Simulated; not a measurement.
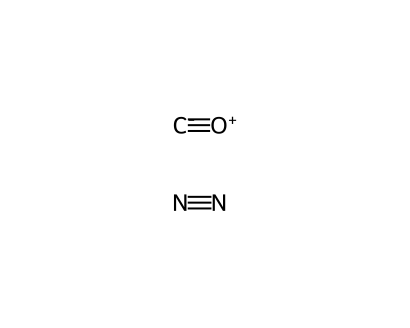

The picture comes from a calculation with the program.

Q: Write the SMILES.

A: N#N.[C-]#[O+]

Q: What is the molecular formula?

A: CN2O.

Q: An optimisation with PBE-D4/def2-SVP gave a structure of which point group?

A: C1.

Timing: the run behind this (4 atoms in its input) took 3.3 s of wall time on 2 threads (processor not recorded). The program was a development build.
